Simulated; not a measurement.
## The 1T-MgI2 monolayer between two gates

Aim: charge, voltage and capacitance of the 1T-MgI2 monolayer in a field-effect set-up.

Program: an electronic-structure code. Level of theory: plane-wave DFT, PBEsol-D3(BJ), built-in PAW. Results are calculated unless marked as measured.

## Step 1: Starting point

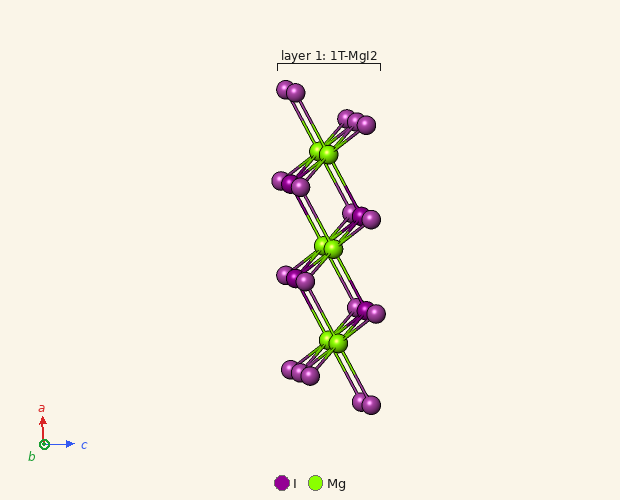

The starting structure, seen from the side, with the c axis across the page (iodine purple, magnesium green). 2×1×1 cells are drawn. Some periodic images of atoms are drawn too.

The cell holds 3 atoms: 2 I and 1 Mg. Cell: a = 4.200 Å, b = 4.200 Å, c = 36.192 Å, α = 90.0°, β = 90.0°, γ = 120.0°. Vacuum lies along c.

## Step 2: Relaxing the slab

The starting cell is a guess, so the in-plane lattice and the atoms are relaxed first, with the slab cut off from its images along the normal.

Input file input.yaml:

```yaml
crystal:
  lattice:
    - [4.2, 0.0, 0.0]
    - [-2.1, 3.6373066959, 0.0]
    - [0.0, 0.0, 36.1921035849]
  atoms:
    - { symbol: I, position: [0.6666666667, 0.3333333333, 0.4641896529] }
    - { symbol: Mg, position: [0.0, 0.0, 0.5] }
    - { symbol: I, position: [0.3333333333, 0.6666666667, 0.5358103471] }
  periodic: [true, true, false]
kpoints:
  mp_grid: { grid: [12, 12, 1] }
hamiltonian:
  xc: pbesol
  dispersion: d3bj
scf:
  occupations: { method: fermi_dirac, width: 0.05 }
  convergence: { dr2_threshold: 1.0e-09 }
relax:
  f_tol: 0.004
  max_steps: 90
  cell: {}
output:
  write_potential: true
  write_density: true
  volumetric_format: npy
```

Command:

```console
dft run input.yaml --threads 4 --pin off --max-ram 12288MiB --backend cpu --events-out ev --progress --plain --runs-dir out
```

Numbers of over 12 decimals in the logs are rounded to 6 here.

What it wrote:

```text
Warning: relax.cell: scf.convergence.dr2_threshold = 1e-9 eV is looser than the 1.89201545488e-10 eV advised for a relaxation that steers and ends on the stress (1e-10 eV for each atom of the cell: 3, times the square of relax.cell.stress_2d_tol = 0.05 N/m over 12.6 Å (the atoms' height at the walk's start and 5 Å past either face), 3.971e-2 GPa, over a crystal's default 0.05). What an SCF threshold leaves in a stress goes as its square root, and in the free energy as the threshold itself, and one threshold admits the most on a small cell: [figures from the program's tests cut] Set scf.convergence.dr2_threshold to 1.89201545488e-10 eV or tighter. [rest of the remark cut]
Engine: dft, aarch64-unknown-linux-gnu
Pseudopotentials: kind: paw
Pseudopotential: I, paw, valence charge 17, recommended cutoff 420 eV (normal), I.paw
Pseudopotential: Mg, paw, valence charge 10, recommended cutoff 420 eV (normal), Mg.paw
Functional definition: PBEsol
  exchange = pbesol_x
  correlation = pbesol_c
Crystal: 3 atoms, lattice volume = 552.895 Å³
Basis set: ecut = 420 eV, 10627 PW (Γ), exchange–correlation on 60×60×486 points (8 copies of the dense FFT grid, shifted against one another)
Bands: 27, of which v1, the nominal top of the filled ones, is band 22 counted from 1 (21 counted from 0)
Symmetry: 12 space group operations
Space group: P-3m1 (ITA 164), of the structure as read, at distance tolerance 8.2e-5 Å
k-points: 19 of 144
Non-local potential: I, projectors of the file, l = 0: 2, l = 1: 2, l = 2: 2, l = 3: 2
Non-local potential: Mg, projectors of the file, l = 0: 3, l = 1: 2, l = 2: 1
PAW form: soft (Blöchl's): semilocal exchange-correlation on the pseudo side does not see the compensation charge
PAW frozen core: I, regenerated for the run's functional, and the local potential with it (the file was generated under x = pbe(κ = 0.804, μ = 0.219515), c = pbe(β = 0.066725))
PAW frozen core: Mg, regenerated for the run's functional, and the local potential with it (the file was generated under x = pbe(κ = 0.804, μ = 0.219515), c = pbe(β = 0.066725))
PAW one-centre angular grid: I, 590 points (default); XC on 64 Gauss nodes
PAW one-centre angular grid: Mg, 110 points (default); XC on 64 Gauss nodes
Initial density: superposition of atomic densities (neutral atoms: chi_scale 0, normalization atom), corrected by the library's trained network
Initial wavefunctions: pseudopotential atomic-orbital guess
Functional: x = pbesol(κ = 0.804, μ = 0.123457), c = pbesol(β = 0.046)
SCF iter   1: F=—  HF=-16779.700944 eV  |F-HF|=—  |Δ(HF+E_count)|=         —  Δρ=9.70e-4  dr2=7.01e-3  ethr=1.77e-3  ⟨swp⟩=20.7  Hψ=4597  notcnv=0
preconditioner: auto → Resta (q_TF=auto, 1.789 Å⁻¹)  ε∞=1.4  [insulator: Δε(μ)=3.446 eV  Ē_g=10.482 eV  σ=0.050 eV  W_gap=1.00  n_scr=50 (ndim 8)  ℏωp=6.3 eV  f_vac=0.815  D(μ)=0.00/eV (n_scr^D=0)  ε∞_Penn≈1.4  vacuum switching on, ρ_ref=8.0e-3 e/Å³]
SCF iter   2: F=—  HF=-16779.697843 eV  |F-HF|=—  |Δ(HF+E_count)|=   3.10e-3  Δρ=4.35e-4  dr2=7.76e-4  ethr=1.59e-5  ⟨swp⟩=3.7  Hψ=1428  notcnv=0  defer=19
SCF iter   3: F=—  HF=-16779.698177 eV  |F-HF|=—  |Δ(HF+E_count)|=   3.33e-4  Δρ=1.91e-4  dr2=1.58e-4  ethr=1.76e-6  ⟨swp⟩=3.6  Hψ=1096  notcnv=0  defer=19
SCF iter   4: F=—  HF=-16779.698415 eV  |F-HF|=—  |Δ(HF+E_count)|=   2.38e-4  Δρ=3.84e-5  dr2=1.03e-5  ethr=3.58e-7  ⟨swp⟩=3.3  Hψ=798  notcnv=0  defer=19
SCF iter   5: F=—  HF=-16779.698415 eV  |F-HF|=—  |Δ(HF+E_count)|=   4.14e-7  Δρ=5.06e-6  dr2=2.49e-7  ethr=2.35e-8  ⟨swp⟩=3.0  Hψ=811  notcnv=0  defer=19
SCF iter   6: F=—  HF=-16779.698373 eV  |F-HF|=—  |Δ(HF+E_count)|=   4.23e-5  Δρ=1.33e-6  dr2=9.25e-9  ethr=5.66e-10  ⟨swp⟩=4.0  Hψ=1192  notcnv=0  defer=19
SCF iter   7: F=-16779.698373 eV  HF=-16779.698373 eV  |F-HF|=3.30e-9  |Δ(HF+E_count)|=   3.21e-7  Δρ=2.10e-7  dr2=4.65e-10  ethr=2.27e-12  ⟨swp⟩=13.1  Hψ=3912  notcnv=0
SCF 1 converged in 7 iterations: F = -16779.698373 eV  dr2 = 4.65e-10
  greatest PAW one-centre occupation: 1.000 electrons in one spin orbital (limit 2), on the Mg atom at site 1 (counted from 0), in its partial waves of l = 0
relax step   1: F+E_penalty+E_count = -16779.69837346 eV  Δ(F+E_penalty+E_count) = +0.000e0 eV  max|allowed force component| = 2.115e0 eV/Å  Δτ_max = 0.0000 Å  P = +3.329 N/m  Ω = 552.895 Å³  fix = [c, alpha, beta]  reactions: c +0.000 N/m  (7 SCF iters, accepted)
Crystal: 3 atoms, lattice volume = 556.036 Å³
Basis set: ecut = 420 eV, 10747 PW (Γ), exchange–correlation on 60×60×486 points (8 copies of the dense FFT grid, shifted against one another)
Initial density: handed on by an earlier stage of this run
Initial wavefunctions: those handed on with the density
iter 1 solved again at ethr=9.85e-5 eV; its pass at ethr=3.10e-3 eV (dr2=4.33e-2 eV) is discarded
SCF iter   1: F=—  HF=-16780.267440 eV  |F-HF|=—  |Δ(HF+E_count)|=         —  Δρ=2.33e-3  dr2=3.55e-2  ethr=9.85e-5  ⟨swp⟩=3.1  Hψ=4024  notcnv=0
preconditioner: auto → Resta (q_TF=auto, 1.788 Å⁻¹)  ε∞=1.4  [insulator: Δε(μ)=3.844 eV  Ē_g=10.216 eV  σ=0.050 eV  W_gap=1.00  n_scr=50 (ndim 8)  ℏωp=6.3 eV  f_vac=0.805  D(μ)=0.00/eV (n_scr^D=0)  ε∞_Penn≈1.4  vacuum switching on, ρ_ref=7.6e-3 e/Å³]
SCF iter   2: F=—  HF=-16780.259840 eV  |F-HF|=—  |Δ(HF+E_count)|=   7.60e-3  Δρ=1.14e-3  dr2=5.56e-3  ethr=8.07e-5  ⟨swp⟩=3.4  Hψ=852  notcnv=0
SCF iter   3: F=—  HF=-16780.258984 eV  |F-HF|=—  |Δ(HF+E_count)|=   8.56e-4  Δρ=4.96e-4  dr2=1.29e-3  ethr=1.26e-5  ⟨swp⟩=4.0  Hψ=1091  notcnv=0
SCF iter   4: F=—  HF=-16780.258867 eV  |F-HF|=—  |Δ(HF+E_count)|=   1.18e-4  Δρ=7.46e-5  dr2=2.93e-5  ethr=2.93e-6  ⟨swp⟩=2.7  Hψ=683  notcnv=0
SCF iter   5: F=—  HF=-16780.258863 eV  |F-HF|=—  |Δ(HF+E_count)|=   3.44e-6  Δρ=1.59e-5  dr2=1.50e-6  ethr=6.66e-8  ⟨swp⟩=3.1  Hψ=836  notcnv=0
SCF iter   6: F=—  HF=-16780.258820 eV  |F-HF|=—  |Δ(HF+E_count)|=   4.30e-5  Δρ=4.07e-6  dr2=5.96e-8  ethr=3.41e-9  ⟨swp⟩=3.4  Hψ=903  notcnv=0
SCF iter   7: F=—  HF=-16780.258820 eV  |F-HF|=—  |Δ(HF+E_count)|=   2.16e-8  Δρ=7.04e-7  dr2=2.47e-9  ethr=1.35e-10  ⟨swp⟩=3.5  Hψ=1170  notcnv=0
SCF iter   8: F=-16780.258820 eV  HF=-16780.258820 eV  |F-HF|=1.82e-10  |Δ(HF+E_count)|=   4.39e-9  Δρ=1.69e-7  dr2=9.82e-11  ethr=2.27e-12  ⟨swp⟩=11.7  Hψ=3226  notcnv=0
SCF 2 converged in 8 iterations: F = -16780.258820 eV  dr2 = 9.82e-11
[...]
SCF iter   2: F=—  HF=-16780.377911 eV  |F-HF|=—  |Δ(HF+E_count)|=   3.75e-3  Δρ=8.49e-4  dr2=2.92e-3  ethr=3.78e-5  ⟨swp⟩=2.9  Hψ=807  notcnv=0
SCF iter   3: F=—  HF=-16780.377412 eV  |F-HF|=—  |Δ(HF+E_count)|=   4.99e-4  Δρ=3.80e-4  dr2=8.08e-4  ethr=6.63e-6  ⟨swp⟩=4.1  Hψ=1151  notcnv=0  defer=1
SCF iter   4: F=—  HF=-16780.377290 eV  |F-HF|=—  |Δ(HF+E_count)|=   1.22e-4  Δρ=6.07e-5  dr2=1.65e-5  ethr=1.84e-6  ⟨swp⟩=2.6  Hψ=659  notcnv=0  defer=1
SCF iter   5: F=—  HF=-16780.377287 eV  |F-HF|=—  |Δ(HF+E_count)|=   2.86e-6  Δρ=1.13e-5  dr2=6.58e-7  ethr=3.75e-8  ⟨swp⟩=3.2  Hψ=837  notcnv=0  defer=1
SCF iter   6: F=—  HF=-16780.377243 eV  |F-HF|=—  |Δ(HF+E_count)|=   4.34e-5  Δρ=3.06e-6  dr2=3.44e-8  ethr=1.50e-9  ⟨swp⟩=3.6  Hψ=1129  notcnv=0  defer=1
SCF iter   7: F=—  HF=-16780.377243 eV  |F-HF|=—  |Δ(HF+E_count)|=   2.96e-8  Δρ=7.26e-7  dr2=1.42e-9  ethr=7.82e-11  ⟨swp⟩=3.1  Hψ=1011  notcnv=0  defer=1
SCF iter   8: F=-16780.377243 eV  HF=-16780.377243 eV  |F-HF|=4.00e-11  |Δ(HF+E_count)|=   4.66e-9  Δρ=2.06e-7  dr2=1.24e-10  ethr=2.27e-12  ⟨swp⟩=11.6  Hψ=3212  notcnv=0
SCF 3 converged in 8 iterations: F = -16780.377243 eV  dr2 = 1.24e-10
relax step   3: F+E_penalty+E_count = -16780.37724338 eV  Δ(F+E_penalty+E_count) = -1.184e-1 eV  max|allowed force component| = 1.076e-1 eV/Å  Δτ_max = 0.1339 Å  P = -0.616 N/m  Ω = 541.422 Å³  energy of the carried Pulay correction = +2.462e-4 eV  fix = [c, alpha, beta]  reactions: c -0.000 N/m  (8 SCF iters, accepted)
[...]
relax step   4: F+E_penalty+E_count = -16780.39169254 eV  Δ(F+E_penalty+E_count) = -1.445e-2 eV  max|allowed force component| = 4.817e-2 eV/Å  Δτ_max = 0.0474 Å  P = -0.452 N/m  Ω = 529.210 Å³  energy of the carried Pulay correction = +5.140e-4 eV  fix = [c, alpha, beta]  reactions: c -0.000 N/m  (7 SCF iters, accepted)
[...]
relax step   5: F+E_penalty+E_count = -16780.39474011 eV  Δ(F+E_penalty+E_count) = -3.048e-3 eV  max|allowed force component| = 4.837e-2 eV/Å  Δτ_max = 0.0092 Å  P = -0.197 N/m  Ω = 522.466 Å³  energy of the carried Pulay correction = +6.645e-4 eV  fix = [c, alpha, beta]  reactions: c -0.000 N/m  (6 SCF iters, accepted)
[...]
relax step   6: F+E_penalty+E_count = -16780.39554160 eV  Δ(F+E_penalty+E_count) = -8.015e-4 eV  max|allowed force component| = 9.476e-3 eV/Å  Δτ_max = 0.0075 Å  P = +0.000 N/m  Ω = 519.846 Å³  energy of the carried Pulay correction = +7.235e-4 eV  fix = [c, alpha, beta]  reactions: c +0.000 N/m  (6 SCF iters, accepted)
[...]
relax step   7: F+E_penalty+E_count = -16780.39557048 eV  Δ(F+E_penalty+E_count) = -2.888e-5 eV  max|allowed force component| = 7.676e-5 eV/Å  Δτ_max = 0.0023 Å  P = -0.003 N/m  Ω = 519.535 Å³  energy of the carried Pulay correction = +7.305e-4 eV  fix = [c, alpha, beta]  reactions: c -0.000 N/m  (5 SCF iters, accepted)
Initial wavefunctions: pseudopotential atomic-orbital guess (no wavefunctions were taken with the density)
iter 1 solved again at ethr=1.48e-6 eV; its pass at ethr=3.10e-3 eV (dr2=6.52e-4 eV) is discarded
SCF iter   1: F=—  HF=-16780.394759 eV  |F-HF|=—  |Δ(HF+E_count)|=         —  Δρ=2.16e-5  dr2=4.34e-7  ethr=1.48e-6  ⟨swp⟩=4.9  Hψ=5919  notcnv=0
eigensolver tolerance schedule: the retry pair's looser diagonalisation over-reported the residual by 1499.01 of it (diagonalisation noise at 2.53 of the residual, at the tolerance the schedule requests for it); recorded, not acted on — ethr = c·dr2/N_el stays at c = 1.0e-1
preconditioner: auto → Resta (q_TF=auto, 1.808 Å⁻¹)  ε∞=1.4  [insulator: Δε(μ)=3.586 eV  Ē_g=10.103 eV  σ=0.050 eV  W_gap=1.00  n_scr=38 (ndim 8)  ℏωp=6.5 eV  f_vac=0.795  D(μ)=0.00/eV (n_scr^D=0)  ε∞_Penn≈1.4  vacuum switching on, ρ_ref=7.4e-3 e/Å³]
SCF iter   2: F=—  HF=-16780.394817 eV  |F-HF|=—  |Δ(HF+E_count)|=   5.78e-5  Δρ=9.15e-6  dr2=7.22e-8  ethr=9.87e-10  ⟨swp⟩=4.5  Hψ=1270  notcnv=0
SCF iter   3: F=—  HF=-16780.394817 eV  |F-HF|=—  |Δ(HF+E_count)|=   1.07e-7  Δρ=2.46e-6  dr2=1.76e-8  ethr=1.64e-10  ⟨swp⟩=3.9  Hψ=1094  notcnv=0
SCF iter   4: F=—  HF=-16780.394817 eV  |F-HF|=—  |Δ(HF+E_count)|=   6.22e-9  Δρ=8.08e-7  dr2=4.04e-9  ethr=4.00e-11  ⟨swp⟩=3.9  Hψ=1175  notcnv=0
SCF iter   5: F=-16780.394817 eV  HF=-16780.394817 eV  |F-HF|=8.73e-11  |Δ(HF+E_count)|=    0.00e0  Δρ=1.15e-7  dr2=3.92e-11  ethr=2.27e-12  ⟨swp⟩=18.3  Hψ=3735  notcnv=0
SCF 8 converged in 5 iterations: F = -16780.394817 eV  dr2 = 3.92e-11
relax step   8: F+E_penalty+E_count = -16780.39481738 eV  Δ(F+E_penalty+E_count) = +7.531e-4 eV  max|allowed force component| = 5.928e-5 eV/Å  Δτ_max = 0.0000 Å  P = -0.003 N/m  Ω = 519.535 Å³  fix = [c, alpha, beta]  reactions: c -0.000 N/m  stress off target by 2.77e-3 N/m on what of the cell is left free  SCF on the basis re-selected at this cell (its energy is not comparable with the rows above)  (5 SCF iters)
basis re-selected at this cell: Δ(F+E_penalty+E_count) = +7.531e-4 eV, ΔP = -0.000 N/m vs the last step (what re-selecting the basis moved, of the pressure what is left beyond the Pulay correction that the steps carried, after the strain that the cell walked since its last selection, with what the two solves' SCF thresholds leave and, on support functions, any second-order correction that the steps lacked; it is no m [...]
SCF converged after 5 iterations
Free energy (F): -16780.394817 eV
Harris-Foulkes:  -16780.394817 eV  (|F-HF|=8.73e-11)
Internal energy: -16780.394817 eV  (E = F + TS)
E sigma→0 (E₀):  -16780.394817 eV
Fermi energy:    -4.462538 eV
--- Per-component energies (eV) ---
  E_band       = -1613.793249
  E_kinetic    = 455.320129
  E_local      = -93927.153926  (includes V_loc(G=0)·N_el)
  E_nonlocal   = -80.948764
  E_hartree    = 46548.246616
  E_xc         = -283.210692
  E_vxc        = -294.311253  (∫ρ·V_xc dr)
  E_paw        = -9755.652594  (= ΣΔE_a)
  E_vpaw       = -863.192288  (= ΣTr[D̂ρ^β])
  E_aug_tail   = 0.000011  (compensation charges beyond the density's cutoff)
  E_ewald      = 40262.719717
  E_disp       = -0.598460  (pairwise vdW)
  E_core_change = 0.883146  (= ΣΔE_core)
  E_smearing   = -0.000000  (= −TS)
  E_closure    = -0.000000  (closes the sum)
  Σ components = -16780.394817   (vs F -16780.394817, Δ=0.00e0)
--- Forces (eV/Å), atoms counted from 1 ---
  atom   1  I      0.00000000    -0.00000000     0.00005928
  atom   2  Mg    -0.00000000    -0.00000000     0.00000000
  atom   3  I     -0.00000000     0.00000000    -0.00005928
  max |Σ_I F_I| component: 1.16e-18 eV/Å
--- 2D stress c σ (N/m, compression-positive) ---
       -0.002773      -0.000000      -0.000000
        0.000000      -0.002773      -0.000000
       -0.000000      -0.000000      -0.000000
  P = ½ c Tr σ = -0.0028 N/m
--- Band table (eV; the first three rows and the last of 19) ---
  k-point 0: bands = [... 18 lower, -6.5566, -6.5566, -6.2719, -6.2719, -2.1456, -1.4091 (-1.4091°), -0.3322 (-0.3336°), -0.2736, ... 1 higher]
  k-point 1: bands = [... 18 lower, -6.8267, -6.6533, -6.5472, -6.2938, -1.8720 (-1.8720°), -1.0853 (-1.0853°), -0.2897 (-0.2905°), -0.2868, ... 1 higher]
  k-point 2: bands = [... 18 lower, -7.1699, -6.9877, -6.8722, -6.3828, -1.4606 (-1.4606°), -0.8400 (-0.8400°), -0.2259 (-0.2262°), -0.0797, ... 1 higher]
  k-point 18: bands = [... 18 lower, -8.9489, -8.4521, -7.2166, -7.2166, -1.8815, 0.0012, 0.0012, 1.7317, ... 1 higher]
  ° read free of the cell's end (the report's vacuum.weakly_bound_levels)
--- Relaxed structure (7 steps of the walk, 7 accepted, 1 SCFs on fresh bases) ---
  F+E_penalty+E_count = -16780.39481738 eV   max|allowed force component| = 5.928e-5 eV/Å   (the final SCF, on the basis selected at the relaxed cell)
  cell:  # Å, volume = 519.5352 Å³
    - [4.071320, 0, 0]
    - [-2.035660, 3.525867, 0]
    - [0, 0, 36.1921035849]
  atoms:
    - { symbol: I, position: [0.666667, 0.333333, 0.453594] }
    - { symbol: Mg, position: [0, 0, 0.500000] }
    - { symbol: I, position: [0.333333, 0.666667, 0.546406] }
```

Elapsed: 31 s, on 4 threads of Arm Neoverse V1, shared host; peak memory 0.93 GiB.

Relaxation path:

| step | energy less that of the first step (eV) | largest force component (eV/Å) | volume (Å³) |
| --- | --- | --- | --- |
| 1 | 0.0000 | 2.1145 | 552.90 |
| 2 | -0.5604 | 0.7279 | 556.04 |
| 3 | -0.6789 | 0.1076 | 541.42 |
| 4 | -0.6933 | 0.0482 | 529.21 |
| 5 | -0.6964 | 0.0484 | 522.47 |
| 6 | -0.6972 | 0.0095 | 519.85 |
| 7 | -0.6972 | 0.0001 | 519.54 |
| 8* | -0.6964 | 0.0001 | 519.54 |

Relaxation steps marked * repeat the geometry before them on a plane-wave basis chosen anew for their cell, so energy and pressure can jump there.

Forces are held to the 12 operations that the run works with; a distortion that breaks them can't arise in this run.

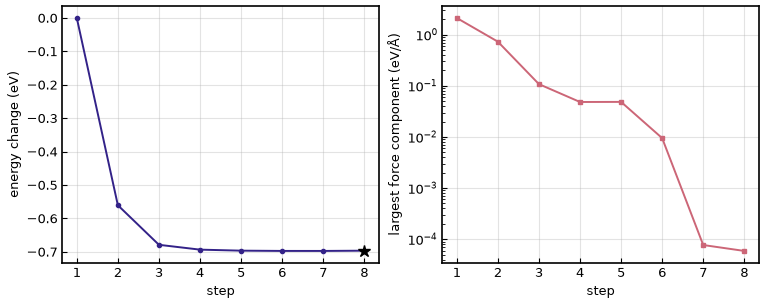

Energy and largest force along the relaxation. Stars mark steps on a basis chosen anew.

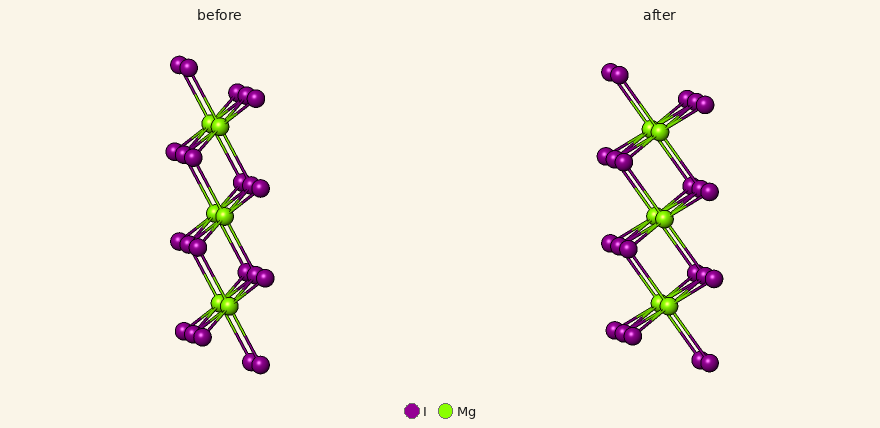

The structure before and after the relaxation, drawn at the same scale.

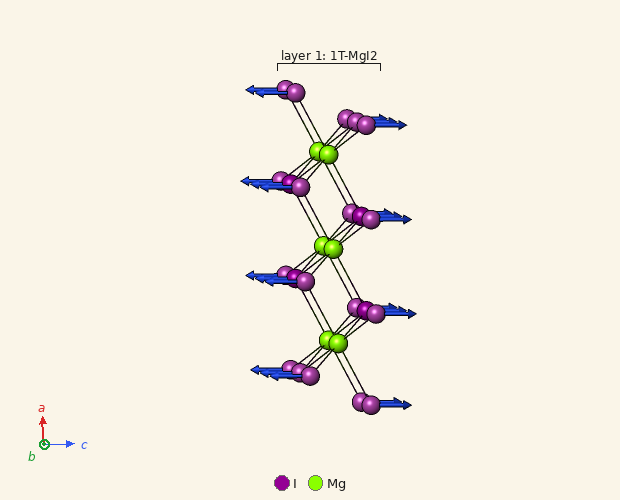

Displacements in the relaxation, exaggerated, measured against the changing cell; the longest in the cell stands for 0.38 Å. 2×1×1 cells are drawn. Some periodic images of atoms are drawn too.

```csv
cell as run,before,after,change
a (Å),4.200,4.071,-3.1 %
b (Å),4.200,4.071,-3.1 %
```

The atoms that moved most (Å, along periodic axes as changes of fractional coordinates times the final cell, across vacuum about the mean position):

| atom | dx | dy | dz | length |
| --- | --- | --- | --- | --- |
| I1 | 0.000 | 0.000 | -0.383 | 0.383 |
| I3 | 0.000 | 0.000 | 0.383 | 0.383 |

Final coordinates:

```cif
data_structure
_symmetry_space_group_name_H-M 'P 1'
_symmetry_Int_Tables_number 1
_cell_length_a 4.0713
_cell_length_b 4.0713
_cell_length_c 36.1921
_cell_angle_alpha 90.000
_cell_angle_beta 90.000
_cell_angle_gamma 120.000
_cell_volume 519.54
loop_
_atom_site_label
_atom_site_type_symbol
_atom_site_fract_x
_atom_site_fract_y
_atom_site_fract_z
_atom_site_occupancy
I1 I 0.66667 0.33333 0.45359 1
Mg2 Mg 0.00000 0.00000 0.50000 1
I3 I 0.33333 0.66667 0.54641 1
```

This step gave:

- gap on the k-mesh: 3.586 eV

The lattice constant a goes from 4.200 to 4.071 Å.

(Part 1 of 4 ends here.)

[Logs are printed without paths, hosts, clocks, repeated set-up lines and the standing remarks that a program may print on its own settings, such as how far it seeks lower states.]

[Hosts, paths, dates, database ids (printed as entryN), source tags and the programs' standing remarks are cut or masked in the printed files.]

[Maps of the electrostatic potential energy from the program leave out the sawtooth potential of an applied field or a dipole correction, so their vacuum need not be flat; planar profiles and work functions include it.]
